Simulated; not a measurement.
**BPdRu3: from a guess to a relaxed structure**

The task: take a trial cell of BPdRu3 to zero force and stress.

Method: DFT PBE, scalar-relativistic, plane waves, PAW.

1 further run of the same task is left out (it didn't finish).

### 1 Starting point

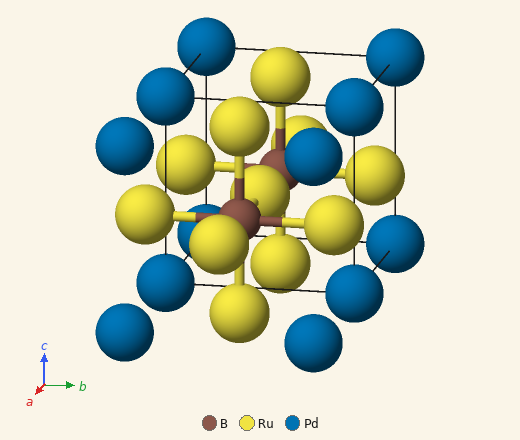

The starting structure, seen slightly off an axis (boron brown, ruthenium yellow, palladium blue). 2×1×1 cells are drawn. Atoms on the faces are drawn again on the opposite ones.

Coordinates:

```cif
data_structure
_symmetry_space_group_name_H-M 'P 1'
_symmetry_Int_Tables_number 1
_cell_length_a 3.8518
_cell_length_b 3.8518
_cell_length_c 3.8518
_cell_angle_alpha 90.000
_cell_angle_beta 90.000
_cell_angle_gamma 90.000
_cell_volume 57.15
loop_
_atom_site_label
_atom_site_type_symbol
_atom_site_fract_x
_atom_site_fract_y
_atom_site_fract_z
_atom_site_occupancy
B1 B 0.50000 0.50000 0.50000 1
Ru1 Ru 0.00000 0.50000 0.50000 1
Ru2 Ru 0.50000 0.00000 0.50000 1
Ru3 Ru 0.50000 0.50000 0.00000 1
Pd1 Pd 0.00000 0.00000 0.00000 1
```

A structure generator made this guess: species swapped into a database cell of ErBPd3 (Pm-3m, No. 221), with Pd on the Er sites and Ru on the Pd sites. Lengths come from tabulated atomic sizes and are only a guess.

### 2 A first look at the guess

File input.yaml:

```yaml
crystal:
  lattice:
    - [3.8518032, 0.0, 0.0]
    - [0.0, 3.8518032, 0.0]
    - [0.0, 0.0, 3.8518032]
  atoms:
    - { symbol: B, position: [0.5, 0.5, 0.5] }
    - { symbol: Ru, position: [0.0, 0.5, 0.5] }
    - { symbol: Ru, position: [0.5, 0.0, 0.5] }
    - { symbol: Ru, position: [0.5, 0.5, 0.0] }
    - { symbol: Pd, position: [0.0, 0.0, 0.0] }
basis:
  ecutwfc: 420
kpoints:
  mp_grid: { grid: [4, 4, 4] }
hamiltonian:
  xc: pbe
scf:
  occupations: { method: gaussian, width: 0.1 }
  lower_state_search: "off"
output:
  forces: true
  stress: true
  eigenvalues: true
```

On the command line:

```
> dft run input.yaml --threads 1 --pin off --max-ram 2560MiB --backend cpu --events-out ev --progress --plain --runs-dir out
```

The log of the run (excerpt; [...] marks lines left out):

```text
[...]
SCF converged after 6 iterations
Free energy (F): -24762.140982 eV
[...]
E sigma→0 (E₀):  -24762.132746 eV
Entropy (-TS):   -0.016471 eV (-3.294 meV/atom)
Fermi energy:    23.625487 eV
[...]
--- Forces (eV/Å), atoms counted from 1 ---
  atom   1  B      0.00000000    -0.00000000    -0.00000000
  atom   2  Ru     0.00000000    -0.00000000    -0.00000000
  atom   3  Ru     0.00000000    -0.00000000    -0.00000000
  atom   4  Ru    -0.00000000    -0.00000000     0.00000000
  atom   5  Pd     0.00000000     0.00000000    -0.00000000
[...]
--- Stress (GPa, compression-positive) ---
       52.842661       0.000000       0.000000
       -0.000000      52.842661      -0.000000
        0.000000       0.000000      52.842661
  P = ⅓ Tr σ = 52.8427 GPa (528.427 kbar)
--- Band table (eV; the first three rows and the last of 10) ---
[...]
```

Run time: 1.5 s. Hardware: 1 thread of Intel Xeon at 2.70GHz, shared host; peak memory 0.34 GiB.

From the probe: pressure 52.8 GPa, largest force 0.00 eV/Å, gap on this mesh none (metal). A cheap, loose relaxation comes first.

### 3 Rough relaxation on the coarse mesh

input.yaml: that of step 2 with these lines changed.

```diff
@@ -24 +24,6 @@
   eigenvalues: true
+relax:
+  adjacent_minimum: "off"
+  f_tol: 0.04
+  max_steps: 70
+  cell: { stress_tol: 0.4 }
```

On the command line:

```
> dft run input.yaml --threads 1 --pin off --max-ram 2560MiB --backend cpu --events-out ev --progress --plain --runs-dir out
```

The log of the run:

```text
Warning: RAYON_NUM_THREADS=1 ignored (pool sized by the plan → 1); use --threads N
Engine: dft, x86_64-unknown-linux-gnu
Pseudopotentials: kind: paw
Pseudopotential: B, paw, valence charge 3, recommended cutoff 420 eV (normal), B.paw
Pseudopotential: Ru, paw, valence charge 16, recommended cutoff 420 eV (normal), Ru.paw
Pseudopotential: Pd, paw, valence charge 18, recommended cutoff 420 eV (normal), Pd.paw
Functional definition: PBE
  parameter kappa = 0.804
  parameter beta = 0.06672455060314922
  exchange = pbe_x(kappa = kappa, mu = beta*pi^2/3)
  correlation = pbe_c(beta = beta)
Crystal: 5 atoms, lattice volume = 57.147 Å³
Basis set: ecut = 420 eV, 1141 PW (Γ), exchange–correlation on 54×54×54 points (8 copies of the dense FFT grid, shifted against one another)
Bands: 42, of which v1, the nominal top of the filled ones, is band 35 counted from 1 (34 counted from 0)
Symmetry: 48 space group operations
Space group: Pm-3m (ITA 221), of the structure as read, at distance tolerance 3.9e-5 Å
k-points: 10 of 64
Non-local potential: B, projectors of the file, l = 0: 2, l = 1: 2, l = 2: 1
Non-local potential: Ru, projectors of the file, l = 0: 3, l = 1: 2, l = 2: 2, l = 3: 1
Non-local potential: Pd, projectors of the file, l = 0: 2, l = 1: 2, l = 2: 2, l = 3: 1
PAW form: soft (Blöchl's): semilocal exchange-correlation on the pseudo side does not see the compensation charge
PAW one-centre angular grid: B, 110 points (default); XC on 64 Gauss nodes
PAW one-centre angular grid: Ru, 590 points (default); XC on 64 Gauss nodes
PAW one-centre angular grid: Pd, 590 points (default); XC on 64 Gauss nodes
Initial density: superposition of atomic densities (neutral atoms: chi_scale 0, normalization atom), corrected by the library's trained network
Initial wavefunctions: pseudopotential atomic-orbital guess
Functional: x = pbe(κ = 0.804, μ = 0.2195149727645171), c = pbe(β = 0.06672455060314922)
SCF iter   1: F=—  HF=-24762.155842 eV  |F-HF|=—  |Δ(HF+E_count)|=         —  Δρ=1.26e-2  dr2=4.73e-2  ethr=1.77e-3  ⟨swp⟩=5.7  Hψ=1529  notcnv=0
preconditioner: auto → Resta (q_TF=auto, 2.815 Å⁻¹)  ε∞=18.4  [insulator: Δε(μ)=0.206 eV  Ē_g=7.163 eV  σ=0.100 eV  W_gap=0.65  n_scr=18 (ndim 8)  ℏωp=29.9 eV  f_vac=0.000  D(μ)=2.96/eV (n_scr^D=26)  ε∞_Penn≈18.4]
SCF iter   2: F=—  HF=-24762.144240 eV  |F-HF|=—  |Δ(HF+E_count)|=   1.16e-2  Δρ=5.84e-3  dr2=1.11e-2  ethr=6.85e-5  ⟨swp⟩=1.1  Hψ=501  notcnv=0
SCF iter   3: F=—  HF=-24762.141057 eV  |F-HF|=—  |Δ(HF+E_count)|=   3.18e-3  Δρ=8.16e-4  dr2=3.90e-4  ethr=1.60e-5  ⟨swp⟩=2.2  Hψ=708  notcnv=0
SCF iter   4: F=—  HF=-24762.141016 eV  |F-HF|=—  |Δ(HF+E_count)|=   4.02e-5  Δρ=1.47e-4  dr2=2.67e-5  ethr=5.65e-7  ⟨swp⟩=2.0  Hψ=595  notcnv=0
SCF iter   5: F=—  HF=-24762.140982 eV  |F-HF|=—  |Δ(HF+E_count)|=   3.44e-5  Δρ=5.72e-5  dr2=1.61e-6  ethr=3.87e-8  ⟨swp⟩=2.0  Hψ=713  notcnv=0
SCF iter   6: F=-24762.140982 eV  HF=-24762.140982 eV  |F-HF|=6.74e-8  |Δ(HF+E_count)|=   1.97e-7  Δρ=1.50e-5  dr2=9.37e-8  ethr=1.45e-10  ⟨swp⟩=7.1  Hψ=2157  notcnv=0
SCF 1 converged in 6 iterations: F = -24762.140982 eV  dr2 = 9.37e-8
relax step   1: F+E_penalty+E_count = -24762.14098167 eV  Δ(F+E_penalty+E_count) = +0.000e0 eV  max|allowed force component| = 2.413e-28 eV/Å  Δτ_max = 0.0000 Å  P = +52.843 GPa  Ω = 57.147 Å³  (6 SCF iters, dr2 threshold 1.00e-7 eV, accepted)
Crystal: 5 atoms, lattice volume = 65.919 Å³
Basis set: ecut = 420 eV, 1309 PW (Γ), exchange–correlation on 54×54×54 points (8 copies of the dense FFT grid, shifted against one another)
Initial density: handed on by an earlier stage of this run
Initial wavefunctions: those handed on with the density
iter 1 solved again at ethr=2.93e-3 eV; its pass at ethr=3.10e-3 eV (dr2=2.02e0 eV) is discarded
SCF iter   1: F=—  HF=-24763.874060 eV  |F-HF|=—  |Δ(HF+E_count)|=         —  Δρ=3.73e-2  dr2=2.03e0  ethr=2.93e-3  ⟨swp⟩=1.0  Hψ=2071  notcnv=0
preconditioner: auto → Kerker (q_TF=auto, 2.749 Å⁻¹)  [metal: Δε(μ)=0.047 eV  Ē_g=6.189 eV  σ=0.100 eV  W_gap=0.26  n_scr=26 (ndim 8)  ℏωp=27.8 eV  f_vac=0.000  D(μ)=6.86/eV (n_scr^D=80)]
SCF iter   2: F=—  HF=-24763.644885 eV  |F-HF|=—  |Δ(HF+E_count)|=   2.29e-1  Δρ=2.06e-2  dr2=6.81e-1  ethr=2.93e-3  ⟨swp⟩=2.0  Hψ=470  notcnv=0
SCF iter   3: F=—  HF=-24763.498522 eV  |F-HF|=—  |Δ(HF+E_count)|=   1.46e-1  Δρ=5.26e-3  dr2=4.18e-2  ethr=9.87e-4  ⟨swp⟩=2.0  Hψ=554  notcnv=0  defer=13
SCF iter   4: F=—  HF=-24763.487482 eV  |F-HF|=—  |Δ(HF+E_count)|=   1.10e-2  Δρ=1.00e-3  dr2=6.09e-4  ethr=6.06e-5  ⟨swp⟩=2.0  Hψ=613  notcnv=0  defer=13
SCF iter   5: F=—  HF=-24763.487395 eV  |F-HF|=—  |Δ(HF+E_count)|=   8.72e-5  Δρ=3.06e-4  dr2=5.94e-5  ethr=8.83e-7  ⟨swp⟩=2.2  Hψ=622  notcnv=0  defer=13
SCF iter   6: F=—  HF=-24763.487280 eV  |F-HF|=—  |Δ(HF+E_count)|=   1.15e-4  Δρ=9.83e-5  dr2=6.89e-6  ethr=8.61e-8  ⟨swp⟩=2.0  Hψ=577  notcnv=0  defer=13
SCF iter   7: F=-24763.487278 eV  HF=-24763.487278 eV  |F-HF|=1.07e-7  |Δ(HF+E_count)|=   1.67e-6  Δρ=1.88e-5  dr2=2.70e-7  ethr=7.25e-10  ⟨swp⟩=8.0  Hψ=1948  notcnv=0
SCF 2 converged in 7 iterations: F = -24763.487278 eV  dr2 = 2.70e-7
relax step   2: F+E_penalty+E_count = -24763.48727809 eV  Δ(F+E_penalty+E_count) = -1.346e0 eV  max|allowed force component| = 1.822e-29 eV/Å  Δτ_max = 0.0000 Å  P = +2.786 GPa  Ω = 65.919 Å³  energy of the carried Pulay correction = -6.499e-3 eV  (7 SCF iters, dr2 threshold 5.00e-7 eV, accepted)
Crystal: 5 atoms, lattice volume = 66.486 Å³
iter 1 solved again at ethr=9.25e-6 eV; its pass at ethr=3.10e-3 eV (dr2=6.38e-3 eV) is discarded
SCF iter   1: F=—  HF=-24763.494298 eV  |F-HF|=—  |Δ(HF+E_count)|=         —  Δρ=2.14e-3  dr2=6.48e-3  ethr=9.25e-6  ⟨swp⟩=2.0  Hψ=1406  notcnv=0
preconditioner: auto → Resta (q_TF=auto, 2.745 Å⁻¹)  ε∞=22.3  [insulator: Δε(μ)=0.125 eV  Ē_g=6.007 eV  σ=0.100 eV  W_gap=0.55  n_scr=26 (ndim 8)  ℏωp=27.7 eV  f_vac=0.000  D(μ)=4.24/eV (n_scr^D=32)  ε∞_Penn≈22.3]
SCF iter   2: F=—  HF=-24763.493481 eV  |F-HF|=—  |Δ(HF+E_count)|=   8.17e-4  Δρ=1.10e-3  dr2=1.99e-3  ethr=9.25e-6  ⟨swp⟩=1.1  Hψ=421  notcnv=0
SCF iter   3: F=—  HF=-24763.493079 eV  |F-HF|=—  |Δ(HF+E_count)|=   4.02e-4  Δρ=1.87e-4  dr2=7.12e-5  ethr=2.88e-6  ⟨swp⟩=2.0  Hψ=509  notcnv=0
SCF iter   4: F=—  HF=-24763.492952 eV  |F-HF|=—  |Δ(HF+E_count)|=   1.28e-4  Δρ=4.40e-5  dr2=1.17e-6  ethr=1.03e-7  ⟨swp⟩=2.0  Hψ=571  notcnv=0
iter 5 did not close the SCF: its close was put off for the readings that it lacked (scf_convergence_deferred on its scf_iter line)
SCF iter   5: F=-24763.492951 eV  HF=-24763.492951 eV  |F-HF|=7.10e-8  |Δ(HF+E_count)|=   1.53e-7  Δρ=9.82e-6  dr2=1.04e-7  ethr=1.70e-9  ⟨swp⟩=2.1  Hψ=573  notcnv=0
SCF iter   6: F=-24763.492951 eV  HF=-24763.492951 eV  |F-HF|=6.88e-10  |Δ(HF+E_count)|=   1.25e-8  Δρ=1.81e-6  dr2=2.18e-9  ethr=1.50e-10  ⟨swp⟩=2.1  Hψ=1240  notcnv=0
SCF 3 converged in 6 iterations: F = -24763.492951 eV  dr2 = 2.18e-9
relax step   3: F+E_penalty+E_count = -24763.49295136 eV  Δ(F+E_penalty+E_count) = -5.673e-3 eV  max|allowed force component| = 2.333e-29 eV/Å  Δτ_max = 0.0000 Å  P = +0.653 GPa  Ω = 66.486 Å³  energy of the carried Pulay correction = -6.888e-3 eV  (6 SCF iters, dr2 threshold 5.00e-7 eV, accepted)
Crystal: 5 atoms, lattice volume = 66.667 Å³
iter 1 solved again at ethr=9.31e-7 eV; its pass at ethr=3.10e-3 eV (dr2=6.42e-4 eV) is discarded
SCF iter   1: F=—  HF=-24763.493435 eV  |F-HF|=—  |Δ(HF+E_count)|=         —  Δρ=6.78e-4  dr2=6.48e-4  ethr=9.31e-7  ⟨swp⟩=2.1  Hψ=1363  notcnv=0
preconditioner: auto → Resta (q_TF=auto, 2.744 Å⁻¹)  ε∞=22.4  [insulator: Δε(μ)=0.128 eV  Ē_g=5.985 eV  σ=0.100 eV  W_gap=0.56  n_scr=26 (ndim 8)  ℏωp=27.7 eV  f_vac=0.000  D(μ)=4.24/eV (n_scr^D=32)  ε∞_Penn≈22.4]
SCF iter   2: F=—  HF=-24763.493355 eV  |F-HF|=—  |Δ(HF+E_count)|=   8.00e-5  Δρ=3.48e-4  dr2=1.98e-4  ethr=9.31e-7  ⟨swp⟩=1.0  Hψ=420  notcnv=0
SCF iter   3: F=—  HF=-24763.493194 eV  |F-HF|=—  |Δ(HF+E_count)|=   1.62e-4  Δρ=6.16e-5  dr2=7.58e-6  ethr=2.87e-7  ⟨swp⟩=2.0  Hψ=509  notcnv=0
iter 4 did not close the SCF: its close was put off for the readings that it lacked (scf_convergence_deferred on its scf_iter line)
SCF iter   4: F=-24763.493193 eV  HF=-24763.493193 eV  |F-HF|=5.50e-8  |Δ(HF+E_count)|=   1.19e-6  Δρ=1.39e-5  dr2=1.19e-7  ethr=1.10e-8  ⟨swp⟩=2.0  Hψ=571  notcnv=0
iter 5 did not close the SCF: its close was put off for the readings that it lacked (scf_convergence_deferred on its scf_iter line)
SCF iter   5: F=-24763.493193 eV  HF=-24763.493193 eV  |F-HF|=7.12e-9  |Δ(HF+E_count)|=   1.51e-8  Δρ=3.02e-6  dr2=1.03e-8  ethr=1.72e-10  ⟨swp⟩=2.1  Hψ=578  notcnv=0
SCF iter   6: F=-24763.493193 eV  HF=-24763.493193 eV  |F-HF|=5.82e-11  |Δ(HF+E_count)|=   1.63e-9  Δρ=5.35e-7  dr2=1.94e-10  ethr=1.49e-11  ⟨swp⟩=1.8  Hψ=1033  notcnv=0
SCF 4 converged in 6 iterations: F = -24763.493193 eV  dr2 = 1.94e-10
relax step   4: F+E_penalty+E_count = -24763.49319255 eV  Δ(F+E_penalty+E_count) = -2.412e-4 eV  max|allowed force component| = 9.989e-30 eV/Å  Δτ_max = 0.0000 Å  P = -0.006 GPa  Ω = 66.667 Å³  energy of the carried Pulay correction = -7.011e-3 eV  (6 SCF iters, dr2 threshold 5.00e-7 eV, accepted)
Basis set: ecut = 420 eV, 1309 PW (Γ), exchange–correlation on 60×60×60 points (8 copies of the dense FFT grid, shifted against one another)
Initial wavefunctions: pseudopotential atomic-orbital guess (no wavefunctions were taken with the density)
iter 1 solved again at ethr=5.15e-8 eV; its pass at ethr=3.10e-3 eV (dr2=3.55e-5 eV) is discarded
SCF iter   1: F=—  HF=-24763.502472 eV  |F-HF|=—  |Δ(HF+E_count)|=         —  Δρ=7.80e-4  dr2=1.76e-5  ethr=5.15e-8  ⟨swp⟩=3.2  Hψ=2582  notcnv=0
preconditioner: auto → Resta (q_TF=auto, 2.744 Å⁻¹)  ε∞=22.4  [insulator: Δε(μ)=0.130 eV  Ē_g=5.984 eV  σ=0.100 eV  W_gap=0.57  n_scr=26 (ndim 8)  ℏωp=27.7 eV  f_vac=0.000  D(μ)=4.23/eV (n_scr^D=32)  ε∞_Penn≈22.4]
SCF iter   2: F=—  HF=-24763.503024 eV  |F-HF|=—  |Δ(HF+E_count)|=   5.52e-4  Δρ=4.02e-4  dr2=4.77e-6  ethr=2.55e-8  ⟨swp⟩=1.2  Hψ=423  notcnv=0
SCF iter   3: F=—  HF=-24763.503204 eV  |F-HF|=—  |Δ(HF+E_count)|=   1.80e-4  Δρ=1.33e-5  dr2=2.85e-8  ethr=6.92e-9  ⟨swp⟩=2.0  Hψ=505  notcnv=0
SCF iter   4: F=—  HF=-24763.503204 eV  |F-HF|=—  |Δ(HF+E_count)|=   2.73e-8  Δρ=3.62e-6  dr2=3.35e-9  ethr=4.13e-11  ⟨swp⟩=2.1  Hψ=720  notcnv=0
iter 5 did not close the SCF: its close was put off for the readings that it lacked (scf_convergence_deferred on its scf_iter line)
SCF iter   5: F=-24763.503204 eV  HF=-24763.503204 eV  |F-HF|=4.73e-11  |Δ(HF+E_count)|=   4.87e-9  Δρ=4.62e-7  dr2=1.22e-10  ethr=4.86e-12  ⟨swp⟩=2.0  Hψ=576  notcnv=0
SCF iter   6: F=-24763.503204 eV  HF=-24763.503204 eV  |F-HF|=0.00e0  |Δ(HF+E_count)|=  1.09e-11  Δρ=9.19e-8  dr2=5.79e-12  ethr=1.00e-12  ⟨swp⟩=2.0  Hψ=1208  notcnv=0
SCF 5 converged in 6 iterations: F = -24763.503204 eV  dr2 = 5.79e-12
relax step   5: F+E_penalty+E_count = -24763.50320435 eV  Δ(F+E_penalty+E_count) = -1.001e-2 eV  max|allowed force component| = 1.115e-29 eV/Å  Δτ_max = 0.0000 Å  P = +0.201 GPa  Ω = 66.667 Å³  stress off target by 2.01e-1 GPa  SCF on the basis re-selected at this cell (its energy is not comparable with the rows above)  (6 SCF iters)
basis re-selected at this cell: Δ(F+E_penalty+E_count) = -1.001e-2 eV, ΔP = +0.207 GPa vs the last step (what re-selecting the basis moved, of the pressure what is left beyond the Pulay correction that the steps carried, after the strain that the cell walked since its last selection, with what the two solves' SCF thresholds leave and, on support functions, any second-order correction that the steps lacked; it is no measure of the basis error at this ecutwfc). The dense FFT grid was sized anew with the basis: this SCF ran on 30×30×30 points, the steps before it on 27×27×27, so part of this shift can come from that change (see relax.cell in the input reference). This SCF's stress stands 2.01e-1 GPa from its target on what of the cell is left free (relax.cell.stress_tol is 4.00e-1 GPa) and its largest allowed force component is 1.11e-29 eV/Å (relax.f_tol is 4.00e-2 eV/Å): within both
SCF converged after 6 iterations
Free energy (F): -24763.503204 eV
Harris-Foulkes:  -24763.503204 eV  (|F-HF|=0.00e0)
Internal energy: -24763.482054 eV  (E = F + TS)
E sigma→0 (E₀):  -24763.492629 eV
Entropy (-TS):   -0.021150 eV (-4.230 meV/atom)
Fermi energy:    19.437936 eV
--- Per-component energies (eV) ---
  E_band       = -457.366307
  E_kinetic    = 2102.031708
  E_local      = -6178.957007  (includes V_loc(G=0)·N_el)
  E_nonlocal   = 1260.838935
  E_hartree    = 2160.408038
  E_xc         = -770.847821
  E_vxc        = -965.176715  (∫ρ·V_xc dr)
  E_paw        = -14211.218491  (= ΣΔE_a)
  E_vpaw       = -996.919069  (= ΣTr[D̂ρ^β])
  E_aug_tail   = -0.000332  (compensation charges beyond the density's cutoff)
  E_ewald      = -9125.737085
  E_smearing   = -0.021150  (= −TS)
  E_closure    = 0.000000  (closes the sum)
  Σ components = -24763.503204   (vs F -24763.503204, Δ=0.00e0)
--- Forces (eV/Å), atoms counted from 1 ---
  atom   1  B      0.00000000     0.00000000    -0.00000000
  atom   2  Ru    -0.00000000     0.00000000     0.00000000
  atom   3  Ru     0.00000000    -0.00000000    -0.00000000
  atom   4  Ru    -0.00000000     0.00000000     0.00000000
  atom   5  Pd     0.00000000     0.00000000     0.00000000
  max |Σ_I F_I| component: 1.88e-29 eV/Å
--- Stress (GPa, compression-positive) ---
        0.200637      -0.000000      -0.000000
       -0.000000       0.200637      -0.000000
       -0.000000      -0.000000       0.200637
  P = ⅓ Tr σ = 0.2006 GPa (2.006 kbar)
--- Band table (eV; the first three rows and the last of 10) ---
  k-point 0: bands = ["-65.0984", "-53.4182", "-53.3379", "-53.3379", "-30.8061", "-30.8061", "-30.8061", "-23.6553", "-23.6553", "-23.6553", "-23.2669", "-23.2669", "-23.2669", "-23.2098", "-23.2098", "-23.2098", "8.7300", "13.1554", "14.3677", "14.3677", "14.3920", "14.3920", "14.3920", "16.7299", "16.7299", "16.7299", "18.3277", "18.3277", "18.7883", "18.7883", "18.7883", "19.2610", "19.2610", "19.9498", "19.9498", "19.9498", "20.4517", "20.6501", "20.6501", "20.6501", "25.5671", "25.5671"]
  k-point 1: bands = ["-65.0984", "-53.4080", "-53.3483", "-53.3379", "-30.8061", "-30.8057", "-30.8057", "-23.6319", "-23.6319", "-23.6090", "-23.2774", "-23.2774", "-23.2693", "-23.2610", "-23.2245", "-23.2245", "9.2552", "13.7049", "14.6784", "14.7050", "14.7135", "14.7135", "14.7851", "15.9178", "16.3269", "16.9512", "16.9512", "17.4728", "17.4728", "18.1801", "18.5075", "19.0360", "19.2887", "19.3325", "19.3325", "19.9308", "19.9361", "20.6514", "21.8401", "21.8401", "25.6715", "26.5987"]
  k-point 2: bands = ["-65.0984", "-53.3915", "-53.3650", "-53.3378", "-30.8061", "-30.8054", "-30.8054", "-23.6049", "-23.6049", "-23.5422", "-23.3327", "-23.2958", "-23.2958", "-23.2717", "-23.2349", "-23.2349", "10.0247", "13.8698", "14.8791", "15.1719", "15.3255", "15.3362", "15.3456", "15.3456", "15.5546", "16.2825", "16.2825", "17.3569", "17.3569", "17.4728", "18.0620", "18.5529", "18.5529", "18.6712", "18.9304", "19.1765", "19.9149", "20.6527", "22.7069", "22.7069", "26.4405", "27.7702"]
  k-point 9: bands = ["-65.0983", "-53.3647", "-53.3647", "-53.3647", "-30.8082", "-30.8082", "-30.8082", "-23.9061", "-23.4533", "-23.4533", "-23.4533", "-23.3539", "-23.3539", "-23.1421", "-23.1421", "-23.1421", "12.4009", "12.4009", "12.4009", "13.8449", "14.4419", "15.5529", "15.5529", "15.5529", "16.5703", "16.5703", "17.1049", "17.1049", "17.1049", "19.2091", "19.2091", "19.2091", "19.8800", "19.8800", "19.9499", "19.9499", "19.9499", "20.3473", "20.3473", "20.3473", "25.0109", "25.0109"]
--- Relaxed structure (4 steps of the walk, 4 accepted, 1 SCFs on fresh bases) ---
  F+E_penalty+E_count = -24763.50320435 eV   max|allowed force component| = 1.115e-29 eV/Å   (the final SCF, on the basis selected at the relaxed cell)
  cell:  # Å, volume = 66.6672 Å³
    - [4.054811776739147, -2.8888949165808534e-34, -5.216060266048763e-34]
    - [-2.8888949165808534e-34, 4.054811776739147, 0.0]
    - [-5.216060266048763e-34, 0.0, 4.054811776739147]
  atoms:
    - { symbol: B, position: [0.5, 0.5, 0.5] }
    - { symbol: Ru, position: [-9.000132457174879e-34, 0.5, 0.5] }
    - { symbol: Ru, position: [0.5, 3.7333882785319506e-34, 0.5] }
    - { symbol: Ru, position: [0.5, 0.5, -1.9333617870968436e-34] }
    - { symbol: Pd, position: [3.166713271968976e-33, -7.60011185272552e-34, 7.333441261402001e-35] }
```

Wall time 8.4 s (1 thread of Intel Xeon at 2.70GHz, shared host); peak memory 0.37 GiB.

Step by step:

```csv
step,energy from step 1 (eV/cell),largest force component (eV/Å),pressure (GPa),volume (Å³)
1,0.0000,0.0000,52.84,57.15
2,-1.3463,0.0000,2.79,65.92
3,-1.3520,0.0000,0.65,66.49
4,-1.3522,0.0000,-0.01,66.67
5,-1.3622,0.0000,0.20,66.67
```

Step 1 is the start. Step 5 repeats the geometry before it on a plane-wave basis chosen anew for that cell, so its energy need not be comparable with the rows above.

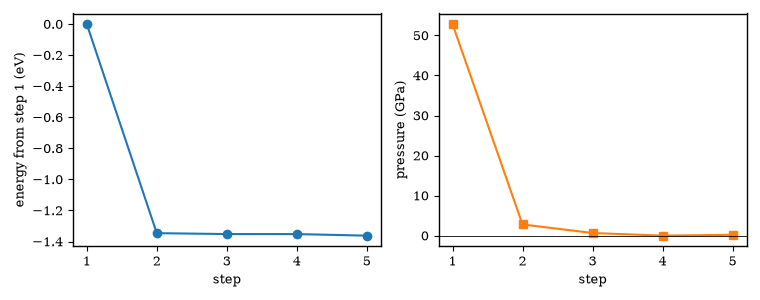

Energy and pressure along the relaxation.

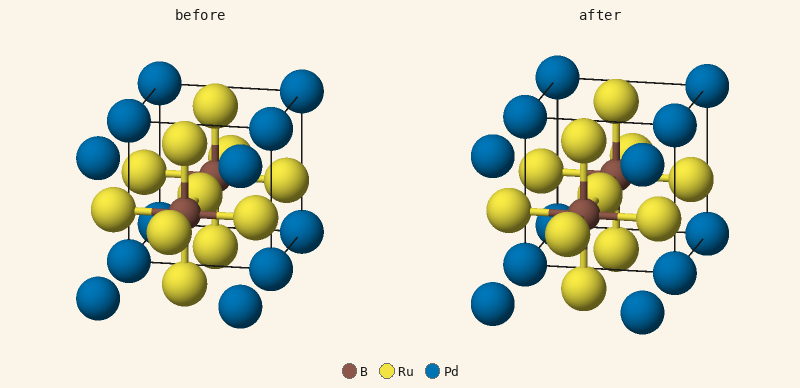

The structure before (left) and after (right) the relaxation, drawn at the same scale.

|  | before | after | change |
| --- | --- | --- | --- |
| a (Å) | 3.852 | 4.055 | +5.3 % |
| b (Å) | 3.852 | 4.055 | +5.3 % |
| c (Å) | 3.852 | 4.055 | +5.3 % |
| volume (Å³/atom) | 11.43 | 13.33 | +16.7 % |
| shortest distance (Å) | 1.926 | 2.027 | +5.3 % |
| space group (0.01 Å) | Pm-3m | Pm-3m | same |

Forces and stress were held to the start's 48 operations: a distortion of lower symmetry was not tested.

[end of part 1 of 2]
